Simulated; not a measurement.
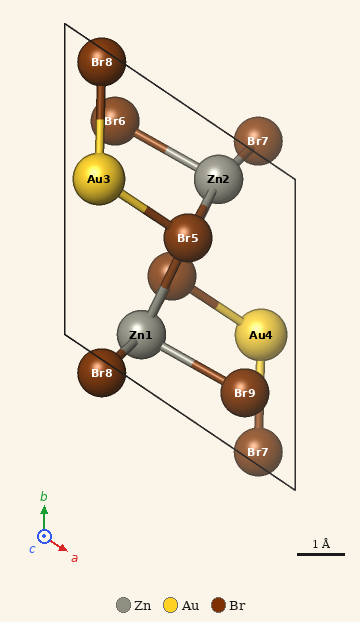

**Figure 1.** The input geometry (ball-and-stick view of the reduced cell, along the c axis; atoms are numbered from 1 in the order of the input). An atom can appear more than once, as a periodic image.

## Geometry relaxation of ZnAuBr3 (part 1 of 3)

ZnAuBr3 (P-1, 10 atoms in the cell), computed with DFT, r2SCAN+rVV10, plane waves, PAW, no spin polarisation.

The structure was built on a prototype by a generator; it need not be a known phase. The geometry comes from this level: PBEsol. Figures and captions count atoms from 1; the log counts them from 0 in places.

The input
```yaml
crystal:
  lattice:
    - [6.7466685681, -0.0405505258, -0.0277364481]
    - [-3.3355987729, 5.8639116854, -0.0128338531]
    - [-3.3397392023, -1.9115608578, 6.426881182]
  atoms:
    - { symbol: Zn, position: [0.6674981056, 0.8336672949, 0.5011119921] }
    - { symbol: Zn, position: [0.3324980915, 0.1663337899, 0.4988849632] }
    - { symbol: Au, position: [0.8513309142, 0.4247796146, 0.2769432619] }
    - { symbol: Au, position: [0.1486709664, 0.5752185259, 0.7230599412] }
    - { symbol: Br, position: [0.839553985, 0.7954138877, 0.2607068791] }
    - { symbol: Br, position: [0.5352147721, 0.9575877823, 0.7394240897] }
    - { symbol: Br, position: [0.7821171408, 0.5790503583, 0.7391892405] }
    - { symbol: Br, position: [0.2178856805, 0.420950104, 0.2608092341] }
    - { symbol: Br, position: [0.4647808214, 0.0424150817, 0.2605771483] }
    - { symbol: Br, position: [0.1604475225, 0.2045825607, 0.7392942499] }
kpoints:
  mp_grid: { grid: [6, 4, 4] }
hamiltonian:
  xc: r2scan
  dispersion: rvv10
scf:
  occupations: { method: fermi_dirac, width: 0.03 }
relax:
  f_tol: 0.01
  cell: {}
  max_steps: 120
output:
  write_density: true
  write_potential: true
  elf: true
  volumetric_format: npy
```

Run on 4 threads of Arm Neoverse V2, 24 GiB of memory available, shared host.

Command:
```bash
dft run input.yaml --threads 4 --pin off --max-ram 4608MiB --backend cpu --events-out ev --progress --plain --runs-dir out
```

Output
```
Warning: the atoms were moved onto the symmetric positions of the space group found under crystal.symmetry.tolerance 1.0e-5 (fractional; no operation is sought that the atoms, as they stand in a round, miss by more than twice it, and no atom is moved by as much as it), and the run uses the moved positions. Before a round's move an operation carried an atom to 4.43e-5 Å from where it should land, the largest such distance. Atom 5 (counting from 0) moved farthest, by 2.33e-5 Å; the longest move in fractions of the cell, of whichever atom, is 0.26 of the tolerance, in 1 round. To run the atoms as typed, lower crystal.symmetry.tolerance until the operations that they miss are no longer found, or set crystal.symmetry.detect: false (a key that needs symmetry detection or time reversal refuses this as the deck is read). The positions used, in the order of the run's atom list: position: [0.66750000705, 0.8336667525, 0.50111351445]; position: [0.33249999295, 0.16633324750000003, 0.4988864855499999]; position: [0.8513299739, 0.42478054435000007, 0.27694166034999995]; position: [0.14867002610000002, 0.57521945565, 0.7230583396499999]; position: [0.83955323125, 0.7954156635, 0.26070631459999993]; position: [0.53521697535, 0.9575863503, 0.7394234706999999]; position: [0.78211573015, 0.57905012715, 0.7391900032]; position: [0.21788426984999998, 0.4209498728500001, 0.26080999679999994]; position: [0.46478302465, 0.04241364970000007, 0.26057652929999997]; position: [0.16044676875, 0.20458433650000005, 0.7392936854];
Engine: dft, aarch64-unknown-linux-gnu
Pseudopotentials: kind: paw
Pseudopotential: Zn, paw, valence charge 12, recommended cutoff 500 eV (meta_gga), Zn.paw
Pseudopotential: Au, paw, valence charge 19, recommended cutoff 500 eV (meta_gga), Au.paw
Pseudopotential: Br, paw, valence charge 7, recommended cutoff 500 eV (meta_gga), Br.paw
Functional definition: r2SCAN+rVV10
  parameter k0 = 0.174
  parameter k1 = 0.065
  parameter a1 = 4.9479
  exchange = r2scan_x(k0 = k0, k1 = k1, a1 = a1)
  correlation = r2scan_c + rvv10(11.95, 0.0093)
Crystal: 10 atoms, lattice volume = 252.503 Å³
Basis set: ecut = 500 eV, 6397 PW (Γ), exchange–correlation on 240×240×256 points (64 copies of the dense FFT grid, shifted against one another)
Bands: 63, of which v1, the nominal top of the filled ones, is band 52 counted from 1 (51 counted from 0)
Symmetry: 2 space group operations
Space group: P-1 (ITA 2), of the structure as read, at distance tolerance 6.3e-5 Å
k-points: 52 of 96
Non-local potential: Zn, projectors of the file, l = 0: 2, l = 1: 2, l = 2: 3, l = 3: 1
Non-local potential: Au, projectors of the file, l = 0: 3, l = 1: 2, l = 2: 2, l = 3: 1
Non-local potential: Br, projectors of the file, l = 0: 2, l = 1: 2, l = 2: 2
PAW form: soft (Blöchl's): semilocal exchange-correlation on the pseudo side does not see the compensation charge
rVV10 density: all electrons in the spheres
PAW frozen core: Zn, regenerated for the run's functional (the file was generated under x = pbe(κ = 0.804, μ = 0.2195149727645171), c = pbe(β = 0.06672455060314922))
PAW frozen core: Au, regenerated for the run's functional (the file was generated under x = pbe(κ = 0.804, μ = 0.2195149727645171), c = pbe(β = 0.06672455060314922))
PAW frozen core: Br, regenerated for the run's functional (the file was generated under x = pbe(κ = 0.804, μ = 0.2195149727645171), c = pbe(β = 0.06672455060314922))
PAW one-centre angular grid: Zn, 590 points (default); XC on 261 of its mesh's 2673 points in the sphere
PAW one-centre angular grid: Au, 590 points (default); XC on 160 Gauss nodes
PAW one-centre angular grid: Br, 302 points (default); XC on 160 Gauss nodes
Initial density: superposition of atomic densities (neutral atoms: chi_scale 0, normalization atom), corrected by the library's trained network
Initial wavefunctions: pseudopotential atomic-orbital guess
Functional: x = r2scan, c = r2scan + rvv10(b = 11.95, C = 0.0093); τ floored in thin density (d = 2e-4 eV/Å³)
SCF iter   1: F=—  HF=-49724.273973 eV  |F-HF|=—  |Δ(HF+E_count)|=         —  Δρ=9.21e-3  dr2=1.26e-1  dr2_τ=2.93e-2  ethr=1.77e-3  ⟨swp⟩=8.5  Hψ=15442  notcnv=0  defer=26
preconditioner: auto → Resta (q_TF=auto, 2.353 Å⁻¹)  ε∞=4.9  [insulator: Δε(μ)=1.923 eV  Ē_g=11.048 eV  σ=0.030 eV  W_gap=1.00  n_scr=58 (ndim 8)  ℏωp=21.9 eV  f_vac=0.037  D(μ)=0.00/eV (n_scr^D=0)  ε∞_Penn≈4.9]
SCF iter   2: F=—  HF=-49724.315765 eV  |F-HF|=—  |Δ(HF+E_count)|=   4.18e-2  Δρ=2.29e-3  dr2=1.15e-2  dr2_τ=2.81e-3  ethr=1.21e-4  ⟨swp⟩=2.1  Hψ=5986  notcnv=0  defer=363
SCF iter   3: F=—  HF=-49724.317667 eV  |F-HF|=—  |Δ(HF+E_count)|=   1.90e-3  Δρ=2.07e-3  dr2=5.89e-3  dr2_τ=2.84e-4  ethr=1.10e-5  ⟨swp⟩=2.3  Hψ=5129  notcnv=0  defer=363
SCF iter   4: F=—  HF=-49724.318050 eV  |F-HF|=—  |Δ(HF+E_count)|=   3.83e-4  Δρ=3.34e-4  dr2=3.35e-4  dr2_τ=8.46e-5  ethr=5.67e-6  ⟨swp⟩=3.0  Hψ=6147  notcnv=0  defer=363
SCF iter   5: F=—  HF=-49724.318048 eV  |F-HF|=—  |Δ(HF+E_count)|=   2.26e-6  Δρ=1.32e-4  dr2=4.28e-5  dr2_τ=1.85e-6  ethr=3.23e-7  ⟨swp⟩=2.0  Hψ=4885  notcnv=0  defer=363
SCF iter   6: F=—  HF=-49724.318065 eV  |F-HF|=—  |Δ(HF+E_count)|=   1.70e-5  Δρ=2.12e-5  dr2=1.16e-6  dr2_τ=1.22e-7  ethr=4.11e-8  ⟨swp⟩=2.0  Hψ=4626  notcnv=0  defer=363
SCF iter   7: F=—  HF=-49724.318065 eV  |F-HF|=—  |Δ(HF+E_count)|=   7.39e-7  Δρ=6.65e-6  dr2=1.54e-7  dr2_τ=6.04e-9  ethr=1.12e-9  ⟨swp⟩=2.0  Hψ=5538  notcnv=0  defer=363
SCF iter   8: F=-49724.318065 eV  HF=-49724.318065 eV  |F-HF|=7.93e-10  |Δ(HF+E_count)|=   8.65e-8  Δρ=1.89e-6  dr2=1.43e-8  dr2_τ=7.81e-10  ethr=9.62e-11  ⟨swp⟩=8.7  Hψ=21956  notcnv=0
SCF 1 converged in 8 iterations: F = -49724.318065 eV  dr2 = 1.43e-8
  greatest PAW one-centre occupation: 1.002 electrons in one spin orbital (limit 2), on the Au atom at site 3 (counted from 0), in its partial waves of l = 0
relax step   1: F+E_penalty+E_count = -49724.31806536 eV  Δ(F+E_penalty+E_count) = +0.000e0 eV  max|allowed force component| = 1.396e-1 eV/Å  Δτ_max = 0.0000 Å  P = +0.662 GPa  Ω = 252.503 Å³  (8 SCF iters, dr2 threshold 1.00e-7 eV, accepted)
Crystal: 10 atoms, lattice volume = 244.520 Å³
Basis set: ecut = 500 eV, 6179 PW (Γ), exchange–correlation on 240×240×256 points (64 copies of the dense FFT grid, shifted against one another)
rVV10 density: all electrons in the spheres
Initial density: handed on by an earlier stage of this run
Initial wavefunctions: those handed on with the density
iter 1 solved again at ethr=4.15e-5 eV; its pass at ethr=3.10e-3 eV (dr2=4.31e-2 eV) is discarded
SCF iter   1: F=—  HF=-49723.961846 eV  |F-HF|=—  |Δ(HF+E_count)|=         —  Δρ=4.15e-3  dr2=3.98e-2  dr2_τ=3.65e0  ethr=4.15e-5  ⟨swp⟩=3.2  Hψ=19081  notcnv=0
preconditioner: auto → Resta (q_TF=auto, 2.366 Å⁻¹)  ε∞=5.2  [insulator: Δε(μ)=1.742 eV  Ē_g=10.877 eV  σ=0.030 eV  W_gap=1.00  n_scr=58 (ndim 8)  ℏωp=22.3 eV  f_vac=0.008  D(μ)=0.00/eV (n_scr^D=0)  ε∞_Penn≈5.2]
SCF iter   2: F=—  HF=-49724.313630 eV  |F-HF|=—  |Δ(HF+E_count)|=   3.52e-1  Δρ=2.65e-3  dr2=2.40e-2  dr2_τ=1.76e-3  ethr=3.83e-5  ⟨swp⟩=3.4  Hψ=7244  notcnv=0
SCF iter   3: F=—  HF=-49724.315273 eV  |F-HF|=—  |Δ(HF+E_count)|=   1.64e-3  Δρ=1.31e-3  dr2=4.23e-3  dr2_τ=4.60e-4  ethr=2.30e-5  ⟨swp⟩=2.0  Hψ=4805  notcnv=0  defer=178
SCF iter   4: F=—  HF=-49724.316613 eV  |F-HF|=—  |Δ(HF+E_count)|=   1.34e-3  Δρ=4.06e-4  dr2=2.83e-4  dr2_τ=1.70e-5  ethr=4.07e-6  ⟨swp⟩=2.0  Hψ=5102  notcnv=0  defer=178
SCF iter   5: F=—  HF=-49724.316577 eV  |F-HF|=—  |Δ(HF+E_count)|=   3.61e-5  Δρ=2.48e-4  dr2=1.30e-4  dr2_τ=3.44e-6  ethr=2.72e-7  ⟨swp⟩=3.0  Hψ=6438  notcnv=0  defer=179
SCF iter   6: F=—  HF=-49724.316539 eV  |F-HF|=—  |Δ(HF+E_count)|=   3.71e-5  Δρ=8.24e-5  dr2=2.16e-5  dr2_τ=6.97e-7  ethr=1.25e-7  ⟨swp⟩=2.1  Hψ=4537  notcnv=0  defer=179
SCF iter   7: F=—  HF=-49724.316539 eV  |F-HF|=—  |Δ(HF+E_count)|=   7.20e-7  Δρ=2.41e-5  dr2=1.47e-6  dr2_τ=9.30e-8  ethr=2.08e-8  ⟨swp⟩=2.0  Hψ=4922  notcnv=0  defer=179
SCF iter   8: F=-49724.316539 eV  HF=-49724.316539 eV  |F-HF|=2.12e-8  |Δ(HF+E_count)|=   1.73e-7  Δρ=5.09e-6  dr2=1.01e-7  dr2_τ=2.27e-9  ethr=9.62e-10  ⟨swp⟩=11.9  Hψ=33213  notcnv=0
SCF 2 converged in 8 iterations: F = -49724.316539 eV  dr2 = 1.01e-7
relax step   2: F+E_penalty+E_count = -49724.31653887 eV  Δ(F+E_penalty+E_count) = +1.526e-3 eV  max|allowed force component| = 2.120e-1 eV/Å  Δτ_max = 0.1011 Å  P = -0.170 GPa  Ω = 244.520 Å³  energy of the carried Pulay correction = +1.850e-3 eV  (8 SCF iters, dr2 threshold 1.00e-6 eV, rejected (line search))
Crystal: 10 atoms, lattice volume = 250.397 Å³
Basis set: ecut = 500 eV, 6367 PW (Γ), exchange–correlation on 240×240×256 points (64 copies of the dense FFT grid, shifted against one another)
rVV10 density: all electrons in the spheres
iter 1 solved again at ethr=2.07e-5 eV; its pass at ethr=3.10e-3 eV (dr2=2.16e-2 eV) is discarded
SCF iter   1: F=—  HF=-49723.707885 eV  |F-HF|=—  |Δ(HF+E_count)|=         —  Δρ=3.11e-3  dr2=2.18e-2  dr2_τ=1.18e0  ethr=2.07e-5  ⟨swp⟩=3.7  Hψ=18198  notcnv=0
preconditioner: auto → Resta (q_TF=auto, 2.357 Å⁻¹)  ε∞=5.1  [insulator: Δε(μ)=1.866 eV  Ē_g=10.874 eV  σ=0.030 eV  W_gap=1.00  n_scr=58 (ndim 8)  ℏωp=22.0 eV  f_vac=0.023  D(μ)=0.00/eV (n_scr^D=0)  ε∞_Penn≈5.1]
SCF iter   2: F=—  HF=-49724.351712 eV  |F-HF|=—  |Δ(HF+E_count)|=   6.44e-1  Δρ=1.92e-3  dr2=1.58e-2  dr2_τ=1.06e-3  ethr=2.07e-5  ⟨swp⟩=4.0  Hψ=7847  notcnv=0  defer=3
SCF iter   3: F=—  HF=-49724.350587 eV  |F-HF|=—  |Δ(HF+E_count)|=   1.12e-3  Δρ=1.15e-3  dr2=5.26e-3  dr2_τ=2.56e-4  ethr=1.52e-5  ⟨swp⟩=1.3  Hψ=3362  notcnv=0  defer=3
SCF iter   4: F=—  HF=-49724.350780 eV  |F-HF|=—  |Δ(HF+E_count)|=   1.93e-4  Δρ=3.40e-4  dr2=2.07e-4  dr2_τ=1.37e-5  ethr=5.06e-6  ⟨swp⟩=2.1  Hψ=4949  notcnv=0  defer=3
SCF iter   5: F=—  HF=-49724.350722 eV  |F-HF|=—  |Δ(HF+E_count)|=   5.80e-5  Δρ=1.49e-4  dr2=6.51e-5  dr2_τ=1.98e-6  ethr=1.99e-7  ⟨swp⟩=2.0  Hψ=5396  notcnv=0  defer=3
SCF iter   6: F=—  HF=-49724.350715 eV  |F-HF|=—  |Δ(HF+E_count)|=   7.61e-6  Δρ=6.64e-5  dr2=1.48e-5  dr2_τ=9.51e-7  ethr=6.26e-8  ⟨swp⟩=2.5  Hψ=5854  notcnv=0  defer=3
SCF iter   7: F=—  HF=-49724.350712 eV  |F-HF|=—  |Δ(HF+E_count)|=   2.19e-6  Δρ=2.55e-5  dr2=1.63e-6  dr2_τ=8.32e-8  ethr=1.42e-8  ⟨swp⟩=2.9  Hψ=5880  notcnv=0  defer=3
SCF iter   8: F=—  HF=-49724.350714 eV  |F-HF|=—  |Δ(HF+E_count)|=   1.37e-6  Δρ=9.58e-6  dr2=4.00e-7  dr2_τ=8.60e-9  ethr=1.57e-9  ⟨swp⟩=2.0  Hψ=4971  notcnv=0  defer=3
SCF iter   9: F=—  HF=-49724.350714 eV  |F-HF|=—  |Δ(HF+E_count)|=   4.60e-8  Δρ=5.34e-6  dr2=1.08e-7  dr2_τ=1.89e-9  ethr=3.84e-10  ⟨swp⟩=2.1  Hψ=4191  notcnv=0  defer=3
SCF iter  10: F=—  HF=-49724.350714 eV  |F-HF|=—  |Δ(HF+E_count)|=   2.09e-8  Δρ=6.74e-7  dr2=9.00e-10  dr2_τ=7.41e-11  ethr=1.04e-10  ⟨swp⟩=2.0  Hψ=5704  notcnv=0  defer=3
SCF iter  11: F=—  HF=-49724.350714 eV  |F-HF|=—  |Δ(HF+E_count)|=  4.15e-10  Δρ=1.64e-7  dr2=1.43e-10  dr2_τ=7.30e-12  ethr=1.00e-12  ⟨swp⟩=2.0  Hψ=5933  notcnv=0  defer=3
SCF iter  12: F=-49724.350714 eV  HF=-49724.350714 eV  |F-HF|=0.00e0  |Δ(HF+E_count)|=    0.00e0  Δρ=4.35e-8  dr2=5.39e-12  dr2_τ=2.98e-13  ethr=1.00e-12  ⟨swp⟩=7.0  Hψ=18077  notcnv=0
SCF 3 converged in 12 iterations: F = -49724.350714 eV  dr2 = 5.39e-12
relax step   3: F+E_penalty+E_count = -49724.35071368 eV  Δ(F+E_penalty+E_count) = -3.265e-2 eV  max|allowed force component| = 1.999e-2 eV/Å  Δτ_max = 0.0449 Å  P = -0.057 GPa  Ω = 250.397 Å³  energy of the carried Pulay correction = +4.825e-4 eV  (12 SCF iters, accepted)
Crystal: 10 atoms, lattice volume = 248.586 Å³
Basis set: ecut = 500 eV, 6343 PW (Γ), exchange–correlation on 240×240×256 points (64 copies of the dense FFT grid, shifted against one another)
rVV10 density: all electrons in the spheres
iter 1 solved again at ethr=1.46e-6 eV; its pass at ethr=3.10e-3 eV (dr2=1.52e-3 eV) is discarded
SCF iter   1: F=—  HF=-49724.284150 eV  |F-HF|=—  |Δ(HF+E_count)|=         —  Δρ=9.35e-4  dr2=1.44e-3  dr2_τ=1.06e-1  ethr=1.46e-6  ⟨swp⟩=3.1  Hψ=18968  notcnv=0
preconditioner: auto → Resta (q_TF=auto, 2.359 Å⁻¹)  ε∞=5.1  [insulator: Δε(μ)=1.844 eV  Ē_g=10.934 eV  σ=0.030 eV  W_gap=1.00  n_scr=58 (ndim 8)  ℏωp=22.1 eV  f_vac=0.016  D(μ)=0.00/eV (n_scr^D=0)  ε∞_Penn≈5.1]
SCF iter   2: F=—  HF=-49724.353859 eV  |F-HF|=—  |Δ(HF+E_count)|=   6.97e-2  Δρ=5.04e-4  dr2=4.65e-4  dr2_τ=8.76e-5  ethr=1.39e-6  ⟨swp⟩=3.0  Hψ=6816  notcnv=0  defer=1
SCF iter   3: F=—  HF=-49724.353987 eV  |F-HF|=—  |Δ(HF+E_count)|=   1.27e-4  Δρ=3.11e-4  dr2=1.65e-4  dr2_τ=2.32e-5  ethr=4.47e-7  ⟨swp⟩=2.0  Hψ=5037  notcnv=0
SCF iter   4: F=—  HF=-49724.354107 eV  |F-HF|=—  |Δ(HF+E_count)|=   1.20e-4  Δρ=8.48e-5  dr2=9.48e-6  dr2_τ=5.06e-7  ethr=1.59e-7  ⟨swp⟩=2.1  Hψ=5514  notcnv=0
SCF iter   5: F=—  HF=-49724.354104 eV  |F-HF|=—  |Δ(HF+E_count)|=   2.96e-6  Δρ=2.38e-5  dr2=1.16e-6  dr2_τ=9.26e-8  ethr=9.12e-9  ⟨swp⟩=3.0  Hψ=6090  notcnv=0
SCF iter   6: F=-49724.354105 eV  HF=-49724.354104 eV  |F-HF|=8.94e-8  |Δ(HF+E_count)|=   4.35e-7  Δρ=8.92e-6  dr2=1.98e-7  dr2_τ=1.54e-8  ethr=3.26e-10  ⟨swp⟩=11.1  Hψ=33051  notcnv=0
SCF 4 converged in 6 iterations: F = -49724.354105 eV  dr2 = 1.98e-7
relax step   4: F+E_penalty+E_count = -49724.35410451 eV  Δ(F+E_penalty+E_count) = -3.391e-3 eV  max|allowed force component| = 3.868e-2 eV/Å  Δτ_max = 0.0169 Å  P = +0.100 GPa  Ω = 248.586 Å³  energy of the carried Pulay correction = +9.004e-4 eV  (6 SCF iters, dr2 threshold 3.39e-7 eV, accepted)
Crystal: 10 atoms, lattice volume = 248.244 Å³
Basis set: ecut = 500 eV, 6333 PW (Γ), exchange–correlation on 240×240×256 points (64 copies of the dense FFT grid, shifted against one another)
rVV10 density: all electrons in the spheres
iter 1 solved again at ethr=4.68e-7 eV; its pass at ethr=3.10e-3 eV (dr2=4.87e-4 eV) is discarded
```

Cost: the r2SCAN+rVV10 relaxation behind this (10 atoms in its input) needed 4.3 min of wall time on 4 threads of Arm Neoverse V2. The machine was shared, so the time is rough. The program was a development build.
